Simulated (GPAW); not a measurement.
## Se/Na(100) in an electric field

Aim: the dipole that a field along the normal induces in Se/Na(100).

Main program and level: GPAW 26.7.0; GPAW, PAW setups; slab in vacuum.

### 1. The structure

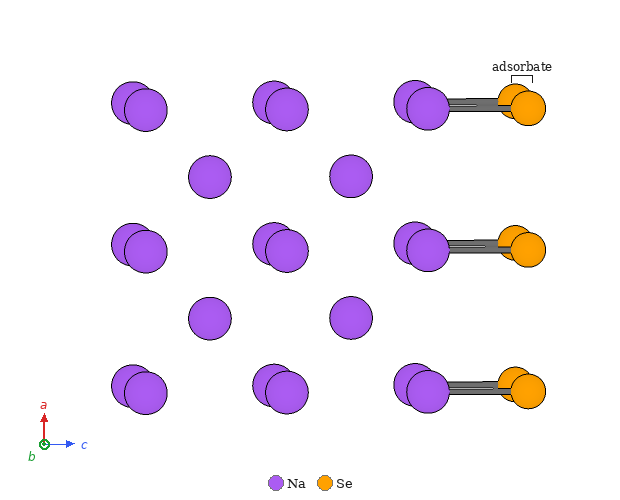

Start, viewed from the side, with the c axis across the page; sodium purple, selenium orange. 2×1×1 cells are drawn. Some periodic images of atoms are drawn too.

The cell holds 6 atoms: 5 Na and 1 Se. Its edges and angles: a = 4.230 Å, b = 4.230 Å, c = 27.463 Å, α = 90.0°, β = 90.0°, γ = 90.0°. Vacuum lies along c.

Structure file:

```cif
data_structure
_symmetry_space_group_name_H-M 'P 1'
_symmetry_Int_Tables_number 1
_cell_length_a 4.2300
_cell_length_b 4.2300
_cell_length_c 27.4630
_cell_angle_alpha 90.000
_cell_angle_beta 90.000
_cell_angle_gamma 90.000
_cell_volume 491.39
loop_
_atom_site_label
_atom_site_type_symbol
_atom_site_fract_x
_atom_site_fract_y
_atom_site_fract_z
_atom_site_occupancy
Na1 Na 0.00000 0.00000 0.29130 1
Na2 Na 0.50000 0.50000 0.36831 1
Na3 Na 0.00000 0.00000 0.44533 1
Na4 Na 0.50000 0.50000 0.52234 1
Na5 Na 0.00000 0.00000 0.59935 1
Se6 Se 0.00000 0.00000 0.70870 1
```

### 2. Relaxing the atoms

The atoms are relaxed first, since the surface dipole, and with it the work function, follows the positions of the outer layers. The lowest 3 atoms are held at bulk positions and keep their forces.

Input file run.py:

```python
import json
import numpy as np
from ase import Atoms
from ase.constraints import FixAtoms
from ase.optimize import BFGS
from gpaw import GPAW, PW

slab = Atoms(
    ['Na', 'Na', 'Na', 'Na', 'Na', 'Se'],
    positions=[
        [0.00000, 0.00000, 8.00000],
        [2.11500, 2.11500, 10.11500],
        [0.00000, 0.00000, 12.23000],
        [2.11500, 2.11500, 14.34500],
        [0.00000, 0.00000, 16.46000],
        [0.00000, 0.00000, 19.46300]],
    cell=[[4.23, 0.0, 0.0], [0.0, 4.23, 0.0], [0.0, 0.0, 27.463]],
    pbc=[True, True, False])

slab.calc = GPAW(mode=PW(400), xc='PBE', kpts={'size': (8, 8, 1), 'gamma': True},
                 occupations={'name': 'fermi-dirac', 'width': 0.1}, nbands='140%',
                 convergence={'density': 0.0001}, maxiter=200,
                 poissonsolver={'dipolelayer': 'xy'},
                 symmetry={'tolerance': 1e-3, 'extra_ids': [1, 1, 1, 0, 0, 0]}, txt='slab.txt')
result = {}
slab.set_constraint(FixAtoms([0, 1, 2]))
path = []
opt = BFGS(slab, maxstep=0.2)
opt.attach(lambda: path.append((slab.get_potential_energy(), slab.positions.tolist(), slab.get_forces().tolist())))
result['relaxed'] = bool(opt.run(fmax=0.05, steps=30))
result['path'] = path
energy = slab.get_potential_energy()
fermi = slab.calc.get_fermi_level()
v = slab.calc.get_electrostatic_potential().mean((0, 1)) - fermi
n = slab.calc.get_pseudo_density().mean((0, 1))
L = slab.cell[2, 2]
z = np.arange(len(v)) * L / len(v)
low, high = slab.positions[:, 2].min(), slab.positions[:, 2].max()
below, above = np.interp([low - 5.8, high + 5.8], z, v)
slopes = [np.interp(x, z, np.gradient(v, z)) for x in (low - 5.8, high + 5.8)]
eps = np.array([[slab.calc.get_eigenvalues(k, s) for k in range(len(slab.calc.get_ibz_k_points()))]
                for s in range(slab.calc.get_number_of_spins())]) - fermi
top, bottom = eps[eps < 0].max(), eps[eps > 0].min()
dipole = slab.get_dipole_moment()[2]
print(f'energy {energy:.4f} eV, Fermi level {fermi:.4f} eV, dipole {dipole:.5f} e A')
print(f'potential 5.8 A off the faces, from the Fermi level: lower {below:.4f} eV, upper {above:.4f} eV')
print(f'slope of the potential there: lower {slopes[0]:.5f}, upper {slopes[1]:.5f} eV/A')
print(f'nearest levels on the mesh: {top:.4f} and {bottom:.4f} eV')
print('magnetic moment', round(slab.get_magnetic_moment(), 3))
result.update(energy=energy, fermi=fermi, dipole=dipole, below=below, above=above, slopes=slopes, edges=[top, bottom],
              z=z.tolist(), v=v.tolist(), n=n.tolist(), positions=slab.positions.tolist(),
              forces=slab.get_forces(apply_constraint=False).tolist(), moments=slab.get_magnetic_moments().tolist())
json.dump(result, open('result.json', 'w'))
```

Started as:

```console
$ OMP_NUM_THREADS=1 OPENBLAS_NUM_THREADS=1 python run.py
```

The log of the run:

```text
Step          Energy          fmax
BFGS:    0       -8.390978        0.751428
BFGS:    1       -8.405586        0.731174
BFGS:    2       -8.538312        0.228632
BFGS:    3       -8.541220        0.143107
BFGS:    4       -8.543593        0.044143
energy -8.4666 eV, Fermi level -2.4114 eV, dipole -0.39805 e A
potential 5.8 A off the faces, from the Fermi level: lower 2.7066 eV, upper 6.7404 eV
slope of the potential there: lower -0.00057, upper 0.00005 eV/A
nearest levels on the mesh: -0.0361 and 0.0229 eV
magnetic moment 0.0
```

Wall time 4.2 min (1 thread of Intel Xeon Platinum 8488C (Sapphire Rapids), shared host); peak memory 0.32 GiB.

Step by step:

| step | energy less that of the first step (eV) | largest force (eV/Å) |
| --- | --- | --- |
| 1 | 0.0000 | 0.7514 |
| 2 | -0.0142 | 0.7312 |
| 3 | -0.1495 | 0.2286 |
| 4 | -0.1523 | 0.1431 |
| 5 | -0.1547 | 0.0441 |

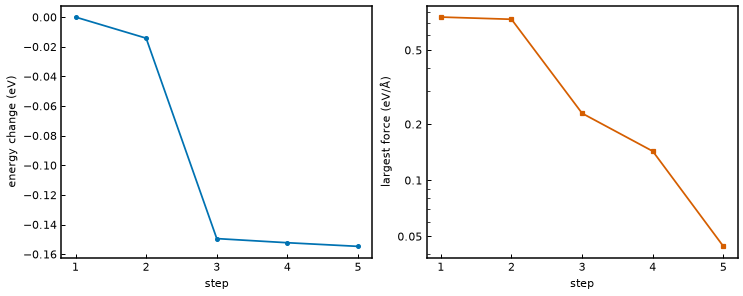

Energy and largest force along the relaxation.

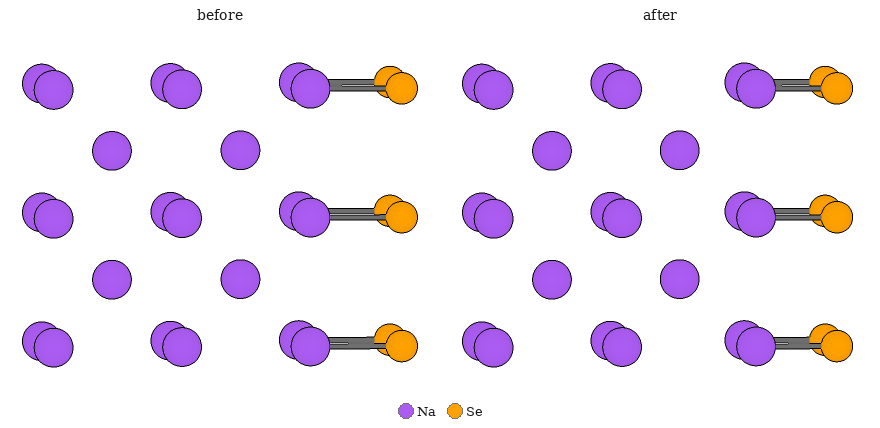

Before and after, at one scale.

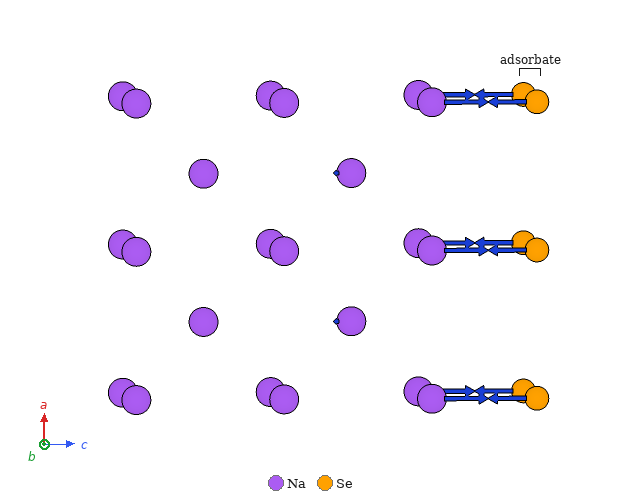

Displacements in the relaxation, exaggerated; the longest in the cell stands for 0.18 Å. 2×1×1 cells are drawn. Some periodic images of atoms are drawn too.

The atoms that moved most (Å):

| atom | dx | dy | dz | length |
| --- | --- | --- | --- | --- |
| Na5 | 0.000 | 0.000 | 0.182 | 0.182 |
| Se6 | 0.000 | 0.000 | -0.160 | 0.160 |
| Na4 | 0.000 | 0.000 | -0.026 | 0.026 |

Final coordinates:

```cif
data_structure
_symmetry_space_group_name_H-M 'P 1'
_symmetry_Int_Tables_number 1
_cell_length_a 4.2300
_cell_length_b 4.2300
_cell_length_c 27.4630
_cell_angle_alpha 90.000
_cell_angle_beta 90.000
_cell_angle_gamma 90.000
_cell_volume 491.39
loop_
_atom_site_label
_atom_site_type_symbol
_atom_site_fract_x
_atom_site_fract_y
_atom_site_fract_z
_atom_site_occupancy
Na1 Na 0.00000 0.00000 0.29130 1
Na2 Na 0.50000 0.50000 0.36831 1
Na3 Na 0.00000 0.00000 0.44533 1
Na4 Na 0.50000 0.50000 0.52141 1
Na5 Na 0.00000 0.00000 0.60598 1
Se6 Se 0.00000 0.00000 0.70286 1
```

This step gave:

```yaml
dipole_along_the_normal: -0.3981 e·Å
levels_nearest_the_fermi_level_on_the_mesh: -0.03606, 0.02286 eV from the Fermi level
upper_work_function: 6.740 eV
lower_work_function: 2.707 eV
```

The electrostatic potential energy of an electron (without an applied field's), less the Fermi level, planar mean oscillates, so the rows of the table below give means over windows of 2 Å about each position, cut where the curve ends. Its maxima inside the range that stand out by 2 % of the span (Å: eV): 9.1: 0.800, 11.2: 0.819, 13.3: 0.770, 15.4: 0.955, 18.1: 4.44, 26.9: 6.74. Its minima: 8.0: -1.77, 10.1: -1.62, 12.2: -1.66, 14.3: -1.59, 16.6: -1.40, 19.3: -7.19.

The electrostatic potential energy of an electron (without an applied field's), less the Fermi level, planar mean by z; means over each step:

| z (Å) | electrostatic potential energy of an electron (without an applied field's), less the Fermi level, planar mean (eV) |
| --- | --- |
| 0 | 3.08 |
| 2 | 2.71 |
| 4 | 2.69 |
| 6 | 2.29 |
| 8 | -0.327 |
| 10 | -0.300 |
| 12 | -0.314 |
| 14 | -0.287 |
| 16 | -0.0237 |
| 18 | 2.49 |
| 20 | 1.09 |
| 22 | 6.71 |
| 24 | 6.74 |
| 26 | 6.74 |

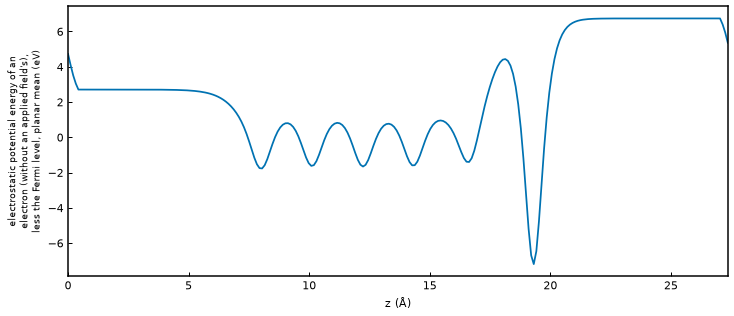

Electrostatic potential energy of an electron (without an applied field's), less the Fermi level, planar mean, plotted against z.

The pseudo valence density, planar mean oscillates, so the rows of the table below give means over windows of 2.15 Å about each position, cut where the curve ends. Its maxima inside the range that stand out by 2 % of the span (Å: e/Å³): 7.9: 0.478, 10.1: 0.491, 12.2: 0.494, 14.4: 0.484, 16.7: 0.453, 18.9: 0.201, 19.7: 0.198. Its minima: 9.0: 0.0355, 11.2: 0.0342, 13.3: 0.0349, 15.4: 0.0269, 17.6: 0.0315, 19.3: 0.0950.

Table of pseudo valence density, planar mean by z; means over each step:

| z (Å) | pseudo valence density, planar mean (e/Å³) |
| --- | --- |
| 1.07 | 1.2e-6 |
| 3.22 | 6.7e-5 |
| 5.37 | 0.00236 |
| 7.52 | 0.168 |
| 9.67 | 0.184 |
| 11.82 | 0.183 |
| 13.97 | 0.183 |
| 16.12 | 0.169 |
| 18.27 | 0.0995 |
| 20.42 | 0.0758 |
| 22.57 | 3.7e-4 |
| 24.72 | 6.0e-7 |

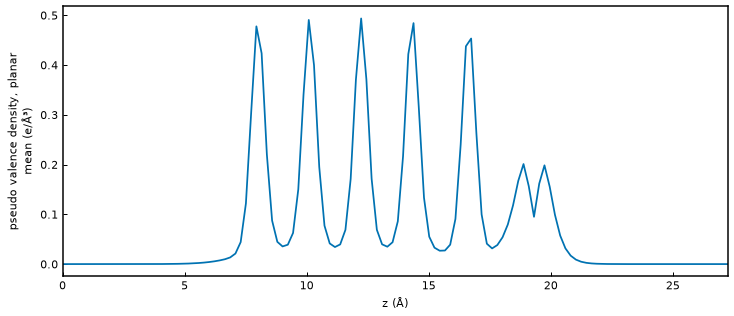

Pseudo valence density, planar mean, plotted against z.

The relaxation lowered the energy of the cell by 0.155 eV (energies extrapolated to zero smearing; the optimiser's log prints free energies). The largest force left on a free atom is 0.044 eV/Å.

### 3. Plane waves, PBE

The work function is the vacuum plateau of the electrostatic potential less the Fermi level; a dipole layer lets the two faces have plateaus of their own.

Changes to run.py since step 2:

```diff
@@ -3,4 +3,2 @@
 from ase import Atoms
-from ase.constraints import FixAtoms
-from ase.optimize import BFGS
 from gpaw import GPAW, PW
@@ -13,5 +11,5 @@
         [0.00000, 0.00000, 12.23000],
-        [2.11500, 2.11500, 14.34500],
-        [0.00000, 0.00000, 16.46000],
-        [0.00000, 0.00000, 19.46300]],
+        [2.11500, 2.11500, 14.31947],
+        [-0.00000, 0.00000, 16.64210],
+        [-0.00000, -0.00000, 19.30270]],
     cell=[[4.23, 0.0, 0.0], [0.0, 4.23, 0.0], [0.0, 0.0, 27.463]],
@@ -21,12 +19,6 @@
                  occupations={'name': 'fermi-dirac', 'width': 0.1}, nbands='140%',
-                 convergence={'density': 0.0001}, maxiter=200,
+                 convergence={'density': 1e-05}, maxiter=200,
                  poissonsolver={'dipolelayer': 'xy'},
-                 symmetry={'tolerance': 1e-3, 'extra_ids': [1, 1, 1, 0, 0, 0]}, txt='slab.txt')
+                 symmetry={'tolerance': 1e-3}, txt='slab.txt')
 result = {}
-slab.set_constraint(FixAtoms([0, 1, 2]))
-path = []
-opt = BFGS(slab, maxstep=0.2)
-opt.attach(lambda: path.append((slab.get_potential_energy(), slab.positions.tolist(), slab.get_forces().tolist())))
-result['relaxed'] = bool(opt.run(fmax=0.05, steps=30))
-result['path'] = path
 energy = slab.get_potential_energy()
```

The log of the run:

```text
energy -8.4669 eV, Fermi level -2.4112 eV, dipole -0.39874 e A
potential 5.8 A off the faces, from the Fermi level: lower 2.7069 eV, upper 6.7398 eV
slope of the potential there: lower -0.00053, upper 0.00000 eV/A
nearest levels on the mesh: -0.0361 and 0.0220 eV
magnetic moment 0.0
```

Wall time 81 s (1 thread); peak memory 0.31 GiB.

Numbers from this step:

| Property | Result |
| --- | --- |
| dipole along the normal | -0.3987 e·Å |
| levels nearest the Fermi level on the mesh | -0.03614, 0.02200 eV from the Fermi level |

The electrostatic potential energy of an electron (without an applied field's), less the Fermi level, planar mean oscillates, so the rows of the table below give means over windows of 2 Å about each position, cut where the curve ends. Its maxima inside the range that stand out by 2 % of the span (Å: eV): 9.1: 0.800, 11.2: 0.819, 13.3: 0.770, 15.4: 0.955, 18.1: 4.44, 25.4: 6.74. Its minima: 8.0: -1.77, 10.1: -1.62, 12.2: -1.66, 14.3: -1.59, 16.6: -1.40, 19.3: -7.19.

Table of electrostatic potential energy of an electron (without an applied field's), less the Fermi level, planar mean by z; means over each step:

| z (Å) | electrostatic potential energy of an electron (without an applied field's), less the Fermi level, planar mean (eV) |
| --- | --- |
| 0 | 3.08 |
| 2 | 2.71 |
| 4 | 2.69 |
| 6 | 2.29 |
| 8 | -0.327 |
| 10 | -0.300 |
| 12 | -0.315 |
| 14 | -0.287 |
| 16 | -0.0239 |
| 18 | 2.49 |
| 20 | 1.08 |
| 22 | 6.71 |
| 24 | 6.74 |
| 26 | 6.74 |

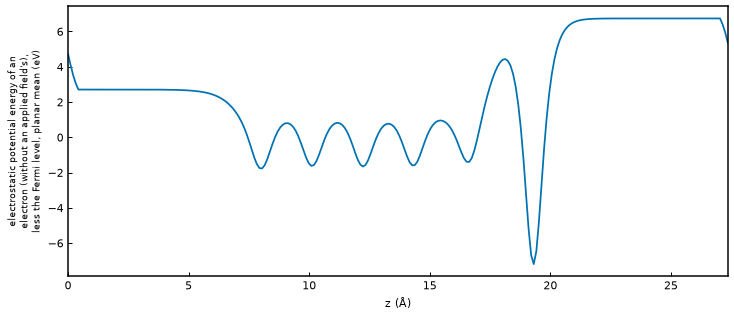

Electrostatic potential energy of an electron (without an applied field's), less the Fermi level, planar mean, plotted against z.

The pseudo valence density, planar mean oscillates, so the rows of the table below give means over windows of 2.15 Å about each position, cut where the curve ends. Its maxima inside the range that stand out by 2 % of the span (Å: e/Å³): 7.9: 0.478, 10.1: 0.491, 12.2: 0.494, 14.4: 0.484, 16.7: 0.453, 18.9: 0.201, 19.7: 0.198. Its minima: 9.0: 0.0355, 11.2: 0.0342, 13.3: 0.0349, 15.4: 0.0269, 17.6: 0.0315, 19.3: 0.0950.

The pseudo valence density, planar mean by z; means over each step:

| z (Å) | pseudo valence density, planar mean (e/Å³) |
| --- | --- |
| 1.07 | 1.2e-6 |
| 3.22 | 6.7e-5 |
| 5.37 | 0.00236 |
| 7.52 | 0.168 |
| 9.67 | 0.184 |
| 11.82 | 0.183 |
| 13.97 | 0.183 |
| 16.12 | 0.169 |
| 18.27 | 0.0995 |
| 20.42 | 0.0758 |
| 22.57 | 3.7e-4 |
| 24.72 | 6.1e-7 |

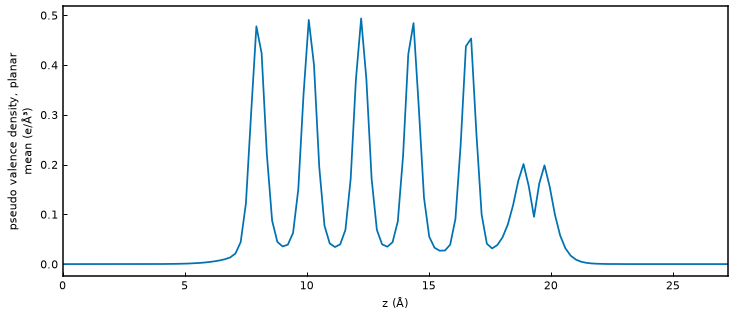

Pseudo valence density, planar mean, plotted against z.

The potential is flat to 5.3e-4 eV/Å where it is read, so the vacuum is wide enough.

### 4. In a field

A uniform field along the normal polarises the slab; the atoms stay fixed, so this is the electronic response alone.

Changes to run.py since step 3:

```diff
@@ -4,2 +4,3 @@
 from gpaw import GPAW, PW
+from gpaw.external import ConstantElectricField
 
@@ -21,2 +22,3 @@
                  poissonsolver={'dipolelayer': 'xy'},
+                 external=ConstantElectricField(-0.2, [0, 0, 1]),
                  symmetry={'tolerance': 1e-3}, txt='slab.txt')
```

The log of the run:

```text
energy -8.5750 eV, Fermi level -2.3532 eV, dipole -0.68151 e A
potential 5.8 A off the faces, from the Fermi level: lower 1.1577 eV, upper 8.0498 eV
slope of the potential there: lower -0.00023, upper -0.00001 eV/A
nearest levels on the mesh: -0.0349 and 0.0174 eV
magnetic moment 0.0
```

Wall time 2.6 min (1 thread); peak memory 0.46 GiB.

Numbers from this step:

```
dipole along the normal                                         : -0.6815 e·Å
levels nearest the Fermi level on the mesh                      : -0.03491, 0.01735 eV from the Fermi level
potential below the slab, the applied field's own ramp left out : 1.158 eV from the Fermi level
potential above the slab, the applied field's own ramp left out : 8.050 eV from the Fermi level
```

The electrostatic potential energy of an electron (without an applied field's), less the Fermi level, planar mean oscillates, so the rows of the table below give means over windows of 2 Å about each position, cut where the curve ends. Its maxima inside the range that stand out by 2 % of the span (Å: eV): 9.1: -0.116, 11.2: 0.303, 13.3: 0.686, 15.4: 1.30, 18.1: 5.31, 25.0: 8.05. Its minima: 7.9: -2.92, 10.1: -2.35, 12.2: -1.96, 14.3: -1.48, 16.5: -0.831, 19.3: -6.08.

Table of electrostatic potential energy of an electron (without an applied field's), less the Fermi level, planar mean by z; means over each step:

| z (Å) | electrostatic potential energy of an electron (without an applied field's), less the Fermi level, planar mean (eV) |
| --- | --- |
| 0 | 1.80 |
| 2 | 1.16 |
| 4 | 1.15 |
| 6 | 0.813 |
| 8 | -1.48 |
| 10 | -1.04 |
| 12 | -0.660 |
| 14 | -0.232 |
| 16 | 0.429 |
| 18 | 3.34 |
| 20 | 2.29 |
| 22 | 8.01 |
| 24 | 8.05 |
| 26 | 8.05 |

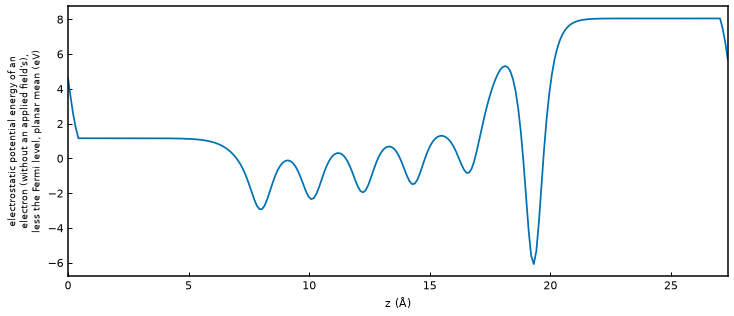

Electrostatic potential energy of an electron (without an applied field's), less the Fermi level, planar mean, plotted against z.

The dipole is now -0.682 e Å, against -0.40 in the run without a field.

### 5. Field on

Changes to run.py since step 4:

```diff
@@ -22,3 +22,3 @@
                  poissonsolver={'dipolelayer': 'xy'},
-                 external=ConstantElectricField(-0.2, [0, 0, 1]),
+                 external=ConstantElectricField(-0.1, [0, 0, 1]),
                  symmetry={'tolerance': 1e-3}, txt='slab.txt')
```

The log of the run:

```text
energy -8.5137 eV, Fermi level -2.3811 eV, dipole -0.54058 e A
potential 5.8 A off the faces, from the Fermi level: lower 1.9274 eV, upper 7.3944 eV
slope of the potential there: lower -0.00034, upper -0.00001 eV/A
nearest levels on the mesh: -0.0355 and 0.0201 eV
magnetic moment 0.0
```

Elapsed: 2.9 min, on 1 thread; peak memory 0.46 GiB.

Numbers from this step:

- dipole along the normal: -0.5406 e·Å
- levels nearest the Fermi level on the mesh: -0.03551, 0.02014 eV from the Fermi level
- potential below the slab, the applied field's own ramp left out: 1.927 eV from the Fermi level
- potential above the slab, the applied field's own ramp left out: 7.394 eV from the Fermi level

The electrostatic potential energy of an electron (without an applied field's), less the Fermi level, planar mean oscillates, so the rows of the table below give means over windows of 2.5 Å about each position, cut where the curve ends. Its maxima inside the range that stand out by 2 % of the span (Å: eV): 9.1: 0.342, 11.2: 0.561, 13.3: 0.728, 15.4: 1.13, 18.1: 4.87, 24.8: 7.39. Its minima: 8.0: -2.34, 10.1: -1.98, 12.2: -1.81, 14.3: -1.54, 16.6: -1.11, 19.3: -6.64.

Table of electrostatic potential energy of an electron (without an applied field's), less the Fermi level, planar mean by z; means over each step:

| z (Å) | electrostatic potential energy of an electron (without an applied field's), less the Fermi level, planar mean (eV) |
| --- | --- |
| 0.0 | 2.34 |
| 2.5 | 1.93 |
| 5.0 | 1.84 |
| 7.5 | -0.388 |
| 10.0 | -0.469 |
| 12.5 | -0.279 |
| 15.0 | -0.00713 |
| 17.5 | 2.20 |
| 20.0 | 2.01 |
| 22.5 | 7.38 |
| 25.0 | 7.39 |

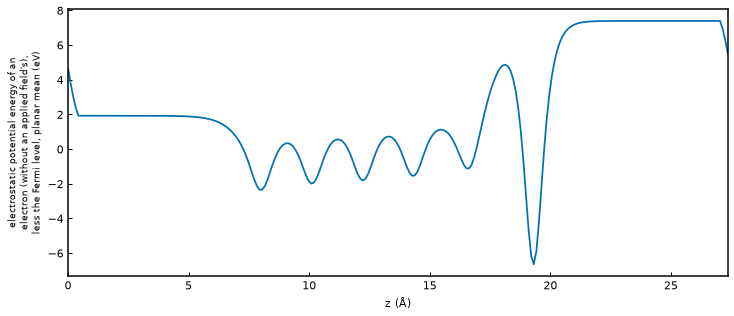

Electrostatic potential energy of an electron (without an applied field's), less the Fermi level, planar mean against z.

The dipole is now -0.541 e Å, against -0.40 in the run without a field.

### 6. In a field

Changes to run.py since step 5:

```diff
@@ -22,3 +22,3 @@
                  poissonsolver={'dipolelayer': 'xy'},
-                 external=ConstantElectricField(-0.1, [0, 0, 1]),
+                 external=ConstantElectricField(-0.05, [0, 0, 1]),
                  symmetry={'tolerance': 1e-3}, txt='slab.txt')
```

The log of the run:

```text
energy -8.4884 eV, Fermi level -2.3960 eV, dipole -0.46979 e A
potential 5.8 A off the faces, from the Fermi level: lower 2.3160 eV, upper 7.0671 eV
slope of the potential there: lower -0.00042, upper 0.00000 eV/A
nearest levels on the mesh: -0.0357 and 0.0215 eV
magnetic moment 0.0
```

Wall time 2.3 min (1 thread); peak memory 0.46 GiB.

(Part 1 of 2 ends here.)

[Logs are printed without paths, hosts, clocks, repeated set-up lines and the standing remarks that a program may print on its own settings, such as how far it seeks lower states.]

[Hosts, paths, dates, database ids (printed as entryN), source tags and the programs' standing remarks are cut or masked in the printed files.]
